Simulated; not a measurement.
# BH5O2: the cost of one run

Program: an electronic-structure code. Level of theory: RKS B3LYP-D4/def2-SVP. These are calculated values, not measurements.

### Step 1. Starting point

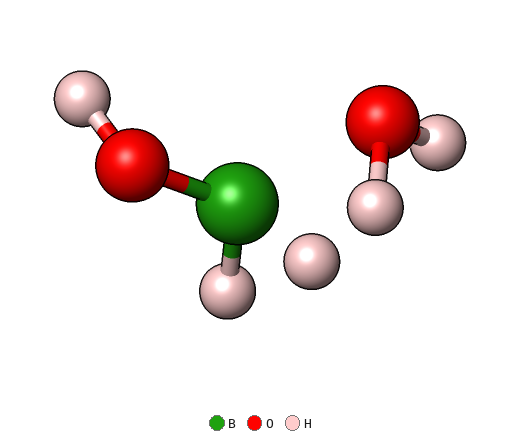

Start, viewed from a chosen angle; boron green, oxygen red, hydrogen pink.

Structure file:

```xyz
8

B     0.0000    0.0000    0.0000
O     0.0000    0.0000    1.7600
H    -0.9095   -0.2814    2.0971
O     1.2211    0.0000   -0.7050
H     1.5209   -0.9519   -0.8599
H    -1.0305    0.0000   -0.5950
H     0.0668    1.4124    0.4698
H     0.0544    1.1498    1.3187
```

### Step 2. Pulling towards end A

Springs on the bonds that form and break draw the guess towards this end; the thresholds are loose.

The input, input.yaml:

```yaml
crystal:
  periodic: [false, false, false]
  atoms:
    - { symbol: B, position_ang: [0.0, 0.0, 0.0] }
    - { symbol: O, position_ang: [0.0, 0.0, 1.76] }
    - { symbol: H, position_ang: [-0.9095, -0.2814, 2.0971] }
    - { symbol: O, position_ang: [1.2211, 0.0, -0.705] }
    - { symbol: H, position_ang: [1.5209, -0.9519, -0.8599] }
    - { symbol: H, position_ang: [-1.0305, 0.0, -0.595] }
    - { symbol: H, position_ang: [0.0668, 1.4124, 0.4698] }
    - { symbol: H, position_ang: [0.0544, 1.1498, 1.3187] }
basis:
  gaussian: { orbitals: def2-SVP }
hamiltonian:
  xc: b3lyp
  dispersion: d4
relax:
  f_tol: 0.15
  max_steps: 25
  restrain:
    - { distance: [0, 6], at: 2.39, k: 30.0 }
    - { distance: [7, 1], at: 2.21, k: 30.0 }
    - { distance: [0, 1], at: 1.41, k: 30.0 }
    - { distance: [7, 6], at: 0.66, k: 30.0 }
```

On the command line:

```
dft run input.yaml --threads 1 --pin off --max-ram 2048MiB --backend cpu --events-out ev --progress --plain --runs-dir out
```

What time and memory should one allow on 1 thread of Intel Xeon Platinum 8259CL at 2.50GHz (Skylake/Cascade Lake), shared host?

About 27 s, with a peak of 0.14 GiB.
